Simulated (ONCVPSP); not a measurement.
**Cm: pseudopotential generation**

Curium (Cm, Z = 96), core [Xe] 4f14 5d10, reference valence 5f7 6s2 6p6 6d1 7s1.75 7p0.25, valence charge 18. Computed at this level: ONCV potential, BLYP, scalar-relativistic, made with ONCVPSP 4.0.1.

**The input**
```
# ATOM AND REFERENCE CONFIGURATION
# atsym  z   nc   nv     iexc    psfile
  Cm 96.00   13    6  -106131      upf
#
#   n    l    f
    1    0    2.00
    2    0    2.00
    2    1    6.00
    3    0    2.00
    3    1    6.00
    3    2   10.00
    4    0    2.00
    4    1    6.00
    4    2   10.00
    4    3   14.00
    5    0    2.00
    5    1    6.00
    5    2   10.00
    5    3    7.00
    6    0    2.00
    6    1    6.00
    6    2    1.00
    7    0    1.75
    7    1    0.25
#
# PSEUDOPOTENTIAL AND OPTIMIZATION
# lmax
    3
#
#   l,   rc,      ep,       ncon, nbas, qcut
    0    2.00    0.00    4    8    6.50
    1    2.75    0.00    4    7    5.20
    2    3.35    0.00    4    9    4.60
    3    1.40    0.00    5   10   10.50
#
# LOCAL POTENTIAL
# lloc, lpopt,  rc(5),   dvloc0
    4    5    0.90    4.00
#
# VANDERBILT-KLEINMAN-BYLANDER PROJECTORs
# l, nproj, debl
    0    3    1.80
    1    2    1.40
    2    1    0.40
    3    2    3.30
#
# MODEL CORE CHARGE
# icmod, fcfact, rcfact
    1    0.20    0.00
#
# LOG DERIVATIVE ANALYSIS
# epsh1, epsh2, depsh
   -4.00    5.00    0.02
#
# OUTPUT GRID
# rlmax, drl
    6.00    0.01
#
# TEST CONFIGURATIONS
# ncnf
    4
# nvcnf
#   n    l    f
    6
    5    3    7.00
    6    0    2.00
    6    1    6.00
    6    2    1.00
    7    0    2.00
    7    1    0.00
#
    6
    5    3    7.00
    6    0    2.00
    6    1    6.00
    6    2    1.00
    7    0    1.00
    7    1    0.00
#
    6
    5    3    7.00
    6    0    2.00
    6    1    6.00
    6    2    1.00
    7    0    0.00
    7    1    0.00
#
    6
    5    3    7.00
    6    0    2.00
    6    1    6.00
    6    2    0.00
    7    0    0.00
    7    1    0.00
#
```

Command:
```bash
oncvpsp.x < Cm.dat > Cm.out
```

**The program's output (extracts)**
```
ONCVPSP  (Optimized Norm-Conservinng Vanderbilt PSeudopotential)
scalar-relativistic version 4.0.1

#   n    l    f        energy (Ha)
    1    0    2.00    -4.7405369E+03
    2    0    2.00    -9.0118721E+02
    2    1    6.00    -7.3598389E+02
    3    0    2.00    -2.3073939E+02
    3    1    6.00    -1.8539205E+02
    3    2   10.00    -1.4885575E+02
    4    0    2.00    -6.0354431E+01
    4    1    6.00    -4.5583483E+01
    4    2   10.00    -3.1690942E+01
    4    3   14.00    -1.7289301E+01
    5    0    2.00    -1.3765400E+01
    5    1    6.00    -9.1002972E+00
    5    2   10.00    -4.4526045E+00
    5    3    7.00    -2.5550159E-01
    6    0    2.00    -2.0676007E+00
    6    1    6.00    -9.6068122E-01
    6    2    1.00    -8.0593056E-02
    7    0    1.75    -1.7209578E-01
    7    1    0.25    -4.4124829E-02

Reference configufation results
  iterations    63
  all-electron total energy (Ha)   -3.12269657D+04

Begin loop to  construct optimized pseudo wave functions
and semi-local pseudopoentials for all angular momenta

   Wellstate for l =  0  n =  8
     eigenvalue =   1.6279
     asymptotic potential =   2.1279
     half-point radius =  3.5175

Calculating optimized projector #   1

 for l=   0

    Fraction of norm inside rc  0.927046
    Optimizing pswf for qcut=   6.49 a_B^-1,  ecut=  21.08 Ha
    Residual kinetic energy error=  1.28D-06 Ha

    Energy error per electron        Cutoff
         Ha          eV             Ha
         0.01000     0.27211       11.68
         0.00100     0.02721       14.95
         0.00010     0.00272       17.35
         0.00001     0.00027       19.36

Calculating optimized projector #   2

 for l=   0

    Fraction of norm inside rc  0.054722
    Optimizing pswf for qcut=   6.49 a_B^-1,  ecut=  21.08 Ha
    Residual kinetic energy error=  1.09D-06 Ha

    Energy error per electron        Cutoff
         Ha          eV             Ha
         0.01000     0.27211        9.48
         0.00100     0.02721       13.55
         0.00010     0.00272       16.59
         0.00001     0.00027       19.01

Calculating optimized projector #   3

 for l=   0

    Fraction of norm inside rc  0.140007
    Optimizing pswf for qcut=   6.49 a_B^-1,  ecut=  21.08 Ha
    Residual kinetic energy error=  1.24D-05 Ha

    Energy error per electron        Cutoff
         Ha          eV             Ha
         0.01000     0.27211       12.78
         0.00100     0.02721       16.36
         0.00010     0.00272       19.02
         0.00001     0.00027       21.99

Calculating optimized projector #   1

 for l=   1

    Fraction of norm inside rc  0.952057
    Optimizing pswf for qcut=   5.20 a_B^-1,  ecut=  13.52 Ha
    Residual kinetic energy error=  6.50D-08 Ha

    Energy error per electron        Cutoff
         Ha          eV             Ha
         0.01000     0.27211        4.54
         0.00100     0.02721        5.88
         0.00010     0.00272        6.92
         0.00001     0.00027        7.93

Calculating optimized projector #   2

 for l=   1

    Fraction of norm inside rc  0.036343
    Optimizing pswf for qcut=   5.20 a_B^-1,  ecut=  13.52 Ha
    Residual kinetic energy error=  1.83D-07 Ha

    Energy error per electron        Cutoff
         Ha          eV             Ha
         0.01000     0.27211        2.79
         0.00100     0.02721        4.37
         0.00010     0.00272        5.63
         0.00001     0.00027        9.55

Calculating optimized projector #   1

 for l=   2

    Fraction of norm inside rc  0.639376
    Optimizing pswf for qcut=   4.61 a_B^-1,  ecut=  10.61 Ha
    Residual kinetic energy error=  2.84D-08 Ha

    Energy error per electron        Cutoff
         Ha          eV             Ha
         0.01000     0.27211        4.06
         0.00100     0.02721        5.74
         0.00010     0.00272        7.13
         0.00001     0.00027        8.35

   Wellstate for l =  3  n =  7
     eigenvalue =   3.0445
     asymptotic potential =   3.5445
     half-point radius =  3.1531

Calculating optimized projector #   1

 for l=   3

    Fraction of norm inside rc  0.699049
    Optimizing pswf for qcut=  10.49 a_B^-1,  ecut=  55.06 Ha
    Residual kinetic energy error=  3.97D-04 Ha

    Energy error per electron        Cutoff
         Ha          eV             Ha
         0.01000     0.27211       44.32
         0.00100     0.02721       51.99
         0.00010     0.00272      115.63
         0.00001     0.00027      210.32

Calculating optimized projector #   2

 for l=   3

    Fraction of norm inside rc  0.077198
    Optimizing pswf for qcut=  10.49 a_B^-1,  ecut=  55.06 Ha
    Residual kinetic energy error=  5.62D-04 Ha

    Energy error per electron        Cutoff
         Ha          eV             Ha
         0.01000     0.27211       43.95
         0.00100     0.02721       52.97
         0.00010     0.00272       82.42
         0.00001     0.00027      229.24

Construct Vanderbilt / Kleinmman-Bylander projectors

B matrix Hermiticity error, ll=   0
   1   2    2.1627E-04
   1   3   -5.9588E-04
   2   3    1.0287E-04

  Orthonormal projector coefficients  1.8775E+01  4.7542E+00  3.5626E-01

B matrix Hermiticity error, ll=   1
   1   2    4.7736E-05

  Orthonormal projector coefficients  1.2272E+01  6.1315E-01

B matrix Hermiticity error, ll=   3
   1   2   -6.5130E-04

  Orthonormal projector coefficients  1.3787E+02 -5.1113E+00

Model core correction analysis
  based on d2Exc/dn_idn_j

d2excae - all-electron derivatives

   -1.513766D-02   -1.466286D-02   -1.104183D-02   -3.792255D-03
   -1.859956D-03   -5.009677D-04
   -1.466281D-02   -2.082325D-02   -1.668049D-02   -4.602115D-03
   -1.625410D-03   -6.163536D-04
   -1.104197D-02   -1.668037D-02   -1.845926D-02   -8.660903D-03
   -3.356980D-03   -7.611942D-04
   -3.787742D-03   -4.600348D-03   -8.647852D-03   -9.762510D-03
   -7.021085D-03   -1.324601D-03
   -1.851370D-03   -1.622586D-03   -3.334113D-03   -6.983695D-03
   -6.783922D-03   -1.432397D-03
   -4.961971D-04   -6.151418D-04   -7.498877D-04   -1.280717D-03
   -1.388320D-03   -3.568784D-04

d2excps - pseudofunction derivatives with no core correction

   -2.867556D-02   -2.312454D-02   -1.666382D-02   -4.477864D-03
   -2.631997D-03   -7.826819D-04
   -2.312459D-02   -2.538545D-02   -1.963689D-02   -5.551078D-03
   -1.969417D-03   -7.346606D-04
   -1.666414D-02   -1.963693D-02   -1.894894D-02   -8.934047D-03
   -3.652973D-03   -8.008987D-04
   -4.473368D-03   -5.549350D-03   -8.921036D-03   -9.967694D-03
   -7.115247D-03   -1.337880D-03
   -2.623485D-03   -1.966619D-03   -3.630166D-03   -7.077949D-03
   -6.852230D-03   -1.448869D-03
   -7.779403D-04   -7.334630D-04   -7.896233D-04   -1.294102D-03
   -1.404901D-03   -3.595935D-04

rms 2nd derivative error    3.468018E-03

Polynomial model core charge

d2excps - pseudofunction derivatives with core correction

   -1.831015D-02   -1.704721D-02   -1.311230D-02   -4.186438D-03
   -2.065255D-03   -5.919962D-04
   -1.704719D-02   -2.021956D-02   -1.650068D-02   -5.148676D-03
   -1.593821D-03   -5.829099D-04
   -1.311249D-02   -1.650059D-02   -1.688167D-02   -8.580340D-03
   -3.440266D-03   -7.100832D-04
   -4.181933D-03   -5.146914D-03   -8.567282D-03   -9.844088D-03
   -7.083091D-03   -1.326679D-03
   -2.056683D-03   -1.590998D-03   -3.417422D-03   -7.045738D-03
   -6.802932D-03   -1.436398D-03
   -5.872334D-04   -5.816986D-04   -6.987879D-04   -1.282836D-03
   -1.392365D-03   -3.548076D-04

rms 2nd derivative error    9.716405E-04

Pseudoatom total energy  -97.025509

Diagnostic tests using Vanderbilt-Kleinman-Bylander pseudopotentials
  1 or more projectors used as specified by nproj input data

   l    rcore       rmatch      e in        delta e   norm test  slope test

   0   2.0061219   2.0670321  -2.0676007   0.0000014   1.0001831   1.0001797
   0   2.0061219   2.0670321  -0.1720958   0.0000029   1.0000405   1.0000340
   0   2.0061219   2.0670321   1.6279042   0.0000427   1.0002953   1.0002953

   1   2.7545477   2.8381817  -0.9606812   0.0000003   1.0001148   1.0001135
   1   2.7545477   2.8381817  -0.0441248   0.0000006   1.0000190   1.0000159

   2   3.3557041   3.4575906  -0.0805931  -0.0000001   1.0000000   1.0000019

   3   1.4011301   1.4436715  -0.2555016  -0.0000011   1.0002229   1.0001985
   3   1.4011301   1.4436715   3.0444984   0.0001067   1.0002742   1.0002742

 Testing for bound ghosts
   n   l    E NL Schr. Eq   E Basis Diag.   E Cutoff

       0                      -19.051352     87.14  WARNING - GHOST(-)
   1   0       -2.067599       -2.067596     87.14
   2   0       -0.172093       -0.134107     87.14

       1                       -6.283902     29.61  WARNING - GHOST(-)
   2   1       -0.960681       -0.960652     29.61
   3   1       -0.044124       -0.012783     29.61

       2                       -2.351444     30.58  WARNING - GHOST(-)
   3   2       -0.080593       -0.079913     30.58

   4   3       -0.255503       -0.252444    311.13

 Testing for highly-localized positive-energy ghosts
       l    <radius>/rc     E Basis Diag.   E Cutoff

       0        0.855344       13.429738     87.14  WARNING - GHOST(+)

Test configuration 0

   n   l     f        eae           eps        diff
   1   0  2.0000-4740.53687342
   2   0  2.0000 -901.18720530
   2   1  6.0000 -735.98388579
   3   0  2.0000 -230.73939283
   3   1  6.0000 -185.39205350
   3   2 10.0000 -148.85574740
   4   0  2.0000  -60.35443059
   4   1  6.0000  -45.58348299
   4   2 10.0000  -31.69094155
   4   3 14.0000  -17.28930110
   5   0  2.0000  -13.76540005
   5   1  6.0000   -9.10029715
   5   2 10.0000   -4.45260449
   5   3  7.0000   -0.25550159   -0.25550270   -1.11D-06
   6   0  2.0000   -2.06760068   -2.06759931    1.37D-06
   6   1  6.0000   -0.96068122   -0.96068089    3.36D-07
   6   2  1.0000   -0.08059306   -0.08059313   -7.93D-08
   7   0  1.7500   -0.17209578   -0.17209291    2.87D-06
   7   1  0.2500   -0.04412483   -0.04412424    5.89D-07

    Total energies and differences
      AE_ref= -3.12269657D+04  AE_tst= -3.12269657D+04  dif=  0.00D+00
      PS_ref= -9.70255087D+01  PS_tst= -9.70255087D+01  dif=  1.48D-11
      PSP excitation error= -1.48D-11

Test configuration 1

psatom: WARNING lschvkbb convergence error n,l,iter=   3   1  45
ea(ii),et,emin,emax -3.860416E-02           NaN           NaN -3.667395E-02
run_config: WARNING for fully non-local PS atom, stg. 1
 WARNING no output for configuration 2

Test configuration 2

   n   l     f        eae           eps        diff
   1   0  2.0000-4740.76021983
   2   0  2.0000 -901.40968126
   2   1  6.0000 -736.20637294
   3   0  2.0000 -230.96154223
   3   1  6.0000 -185.61420331
   3   2 10.0000 -149.07787592
   4   0  2.0000  -60.57664940
   4   1  6.0000  -45.80570352
   4   2 10.0000  -31.91314629
   4   3 14.0000  -17.51147356
   5   0  2.0000  -13.98756604
   5   1  6.0000   -9.32250275
   5   2 10.0000   -4.67483947
   5   3  7.0000   -0.47746434   -0.47766312   -1.99D-04
   6   0  2.0000   -2.29011678   -2.29016052   -4.37D-05
   6   1  6.0000   -1.18267074   -1.18258274    8.80D-05
   6   2  1.0000   -0.28521670   -0.28515349    6.32D-05
   7   0  1.0000   -0.36379628   -0.36379559    6.92D-07

    Total energies and differences
      AE_ref= -3.12269657D+04  AE_tst= -3.12267369D+04  dif=  2.29D-01
      PS_ref= -9.70255087D+01  PS_tst= -9.67965921D+01  dif=  2.29D-01
      PSP excitation error= -1.41D-04

Test configuration 3

psatom: WARNING lschvkbb convergence error n,l,iter=   3   1   5
ea(ii),et,emin,emax -5.199796E-02 -5.719775E-02 -5.719775E-02 -5.719775E-02
run_config: WARNING for fully non-local PS atom, stg. 1
 WARNING no output for configuration 4

Test configuration 4

psatom: WARNING lschvkbb convergence error n,l,iter=   3   1   3
ea(ii),et,emin,emax -4.412424E-02 -4.853666E-02 -4.853666E-02 -4.853666E-02
run_config: WARNING for fully non-local PS atom, stg. 1
 WARNING no output for configuration 5
```

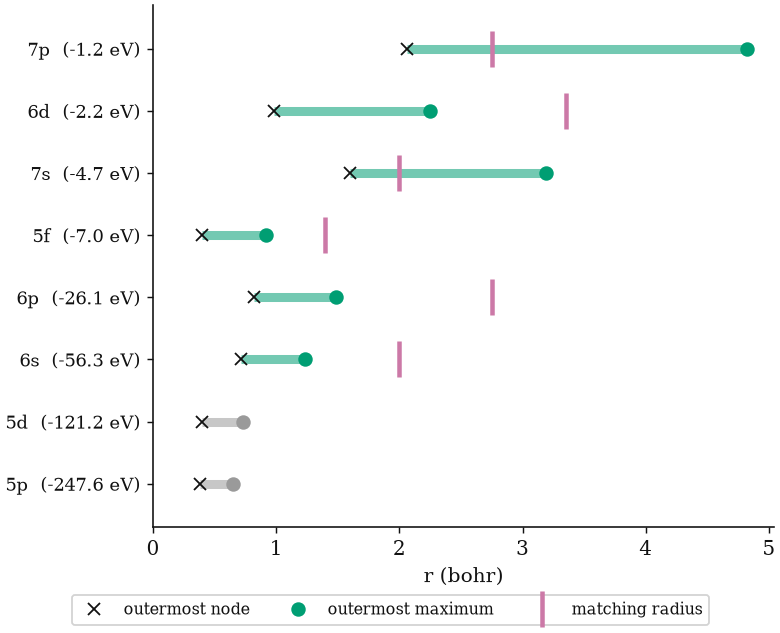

*Outer shells of the all-electron reference atom: each bar runs from the outermost node (or the nucleus) to the outermost maximum of u(r); the tick is the radius chosen for the pseudo-wave. Shells without a tick have no pseudo-wave of their own. Levels, nodes and maxima are from ld1.x, scalar-relativistic.*

- Radii against the shells: 6s: 2.00 bohr, outside the maximum; 6p: 2.75 bohr, outside the maximum; 5f: 1.40 bohr, outside the maximum; 7s: 2.00 bohr, between node and maximum; 6d: 3.35 bohr, outside the maximum; 7p: 2.75 bohr, between node and maximum.

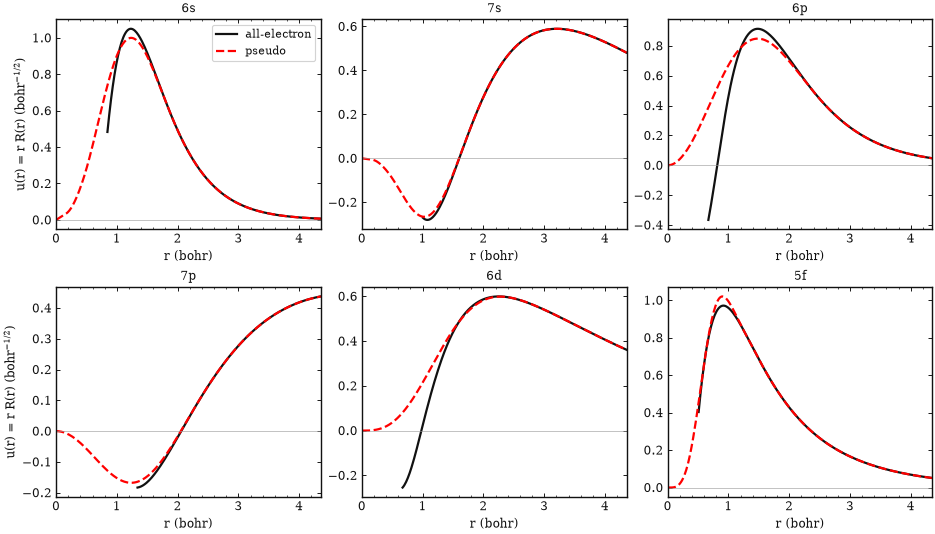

*Partial waves u(r) = r R(r), all-electron (solid) and pseudo (dashed). The innermost oscillations of some all-electron curves aren't drawn. Reference configuration 5f7 6s2 6p6 6d1 7s1.75 7p0.25.*

- Matching radii: 6s at 2.00 bohr; 7s at 2.00 bohr; 6p at 2.75 bohr; 7p at 2.75 bohr; 6d at 3.35 bohr; 5f at 1.40 bohr. The curves merge smoothly, so the plot gives these only roughly.
- Nodes of the pseudo-waves: 6s has no node; 7s has a node at about 1.6 bohr; 6p has no node; 7p has a node at about 2.1 bohr; 6d has no node; 5f has no node. A node in 7s and 7p is expected, since a lower shell of the same l is also in the valence and the two must stay orthogonal.
- Cutoffs needed: 52 Ha (loose) and 116 Ha (tight), as the cutoffs at which the residual kinetic energy of the hardest occupied pseudo-wave falls to 1 and 0.1 mHa per electron. The potential isn't sound: its ghost test gives GHOST(-) flagged for s at -518.4 eV, p at -171.0 eV, d at -64.0 eV; no localised positive-energy state flagged (flags above 300 eV left out).

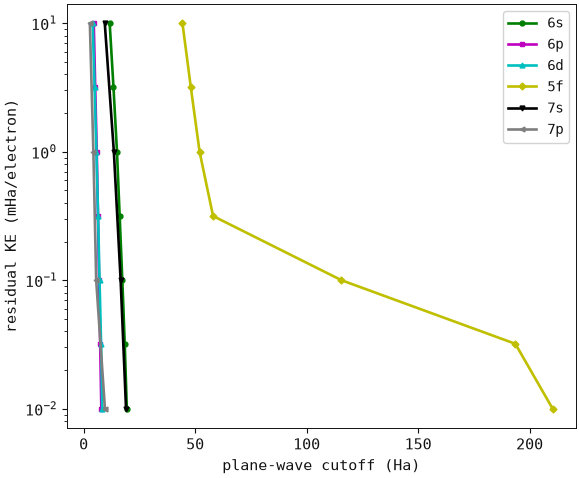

*Residual kinetic energy of the pseudo-waves (the first of each channel, and further valence shells) beyond the plane-wave cutoff, as the generator prints it.*

- Cutoffs for 1 mHa per electron: 5f: 52 Ha; 6s: 15 Ha; 7s: 14 Ha; 6p: 5.9 Ha; 6d: 5.7 Ha; 7p: 4.4 Ha.
- Cutoffs for the occupied states: 52 Ha for 1 mHa and 116 Ha for 0.1 mHa per electron. The first is set by 5f.
- Hardest wave at 1 mHa per electron: 5f, with rc = 1.40 bohr and qcut = 10.5 1/bohr. The optimisation minimises, but can't always remove, the kinetic energy above qcut²/2 = 55.1 Ha, and a larger rc would as a rule soften the wave at some cost in transferability.

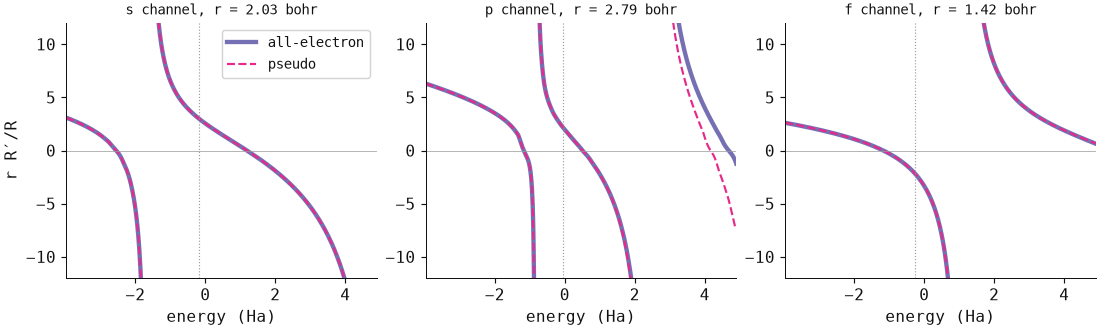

*Logarithmic derivatives r R′/R at the test radius against energy, all-electron atom (solid) and pseudo-atom (dashed). Here R(r) is the radial function. The dotted line marks the reference energy of the channel. Not drawn: d: not judged, the stored energies step over a narrow level.*

- Zeros of the logarithmic derivative: s: all-electron -2.5 and 1.2 Ha, pseudo -2.5 and 1.2 Ha; p: all-electron -1.2, 0.5 and 4.7 Ha, pseudo -1.2, 0.5 and 4.2 Ha; f: all-electron -1.2 Ha, pseudo -1.2 Ha.
- Poles, where the radial function vanishes at the test radius: s: all-electron at -1.6 Ha, pseudo at -1.6 Ha; p: all-electron at -0.8 and 2.5 Ha, pseudo at -0.8 and 2.5 Ha; f: all-electron at 1.1 Ha, pseudo at 1.1 Ha.

**Results in brief**

- outcome: generated, with a ghost state
- cutoffs needed: 52 Ha and 116 Ha (the cutoffs at which the residual kinetic energy of the hardest occupied pseudo-wave falls to 1 and 0.1 mHa per electron)
- ghost test: GHOST(-) flagged for s at -518.4 eV, p at -171.0 eV, d at -64.0 eV; no localised positive-energy state flagged (flags above 300 eV left out)
- configuration tests: 3 of 4 tests not solved
- rms error of d²Exc/dni dnj: 3.47 mHa without and 0.97 mHa with the model core
- largest excitation error among the tests solved: -3.8 meV (all-electron minus pseudo) for 5f7 6s2 6p6 6d1 7s1 7p0
- range over which the phases arctan(r R′/R) at the test radius agree within 0.05 rad (a looser test near the poles than one of phase shifts): s: over the whole range computed; p: up to about 3.5 Ha; f: over the whole range computed; d: not judged, the stored energies step over a narrow level
- hardware: 1 CPU thread, shared host
- wall time: 9 s

**Remarks**

The potential has a bound ghost state, so it can't be used as it stands. Warnings of the program, in the generation or the tests: psatom: WARNING lschvkbb convergence error n,l,iter= 3 1 3; psatom: WARNING lschvkbb convergence error n,l,iter= 3 1 45; psatom: WARNING lschvkbb convergence error n,l,iter= 3 1 5.
